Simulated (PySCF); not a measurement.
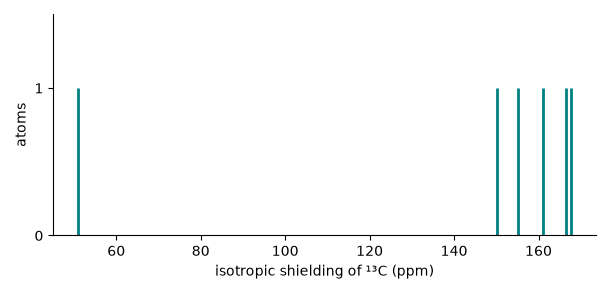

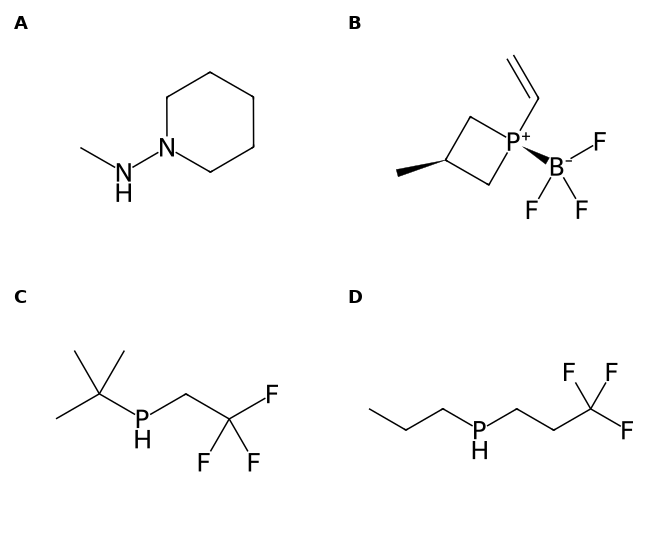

The sticks are computed shieldings of one of the molecules, for one fixed geometry (GFN2-xTB) with near-equal lines merged to their mean. Low shielding means a high chemical shift. Method: GIAO PBE0/pcSseg-1 NMR shielding, non-relativistic, gas phase (PySCF 2.14.0).

Match the spectrum to a structure.

Answer. D, `CCCPCCC(F)(F)F`. Its 6 C atoms give lines at 50.9, 150.1, 155.2, 161.1, 166.4, 167.7 ppm.

The geometry is semi-empirical. Around B, P such bond lengths and angles can be off by a tenth of an ångström or more and by several degrees, and values that hang on the shape move with them.

Run times: 4 timed runs behind this (PBE0/pcSseg-1 NMR shielding; inputs of 22 atoms) needed 2 to 2.8 min of wall time each, on one thread (processor not recorded).
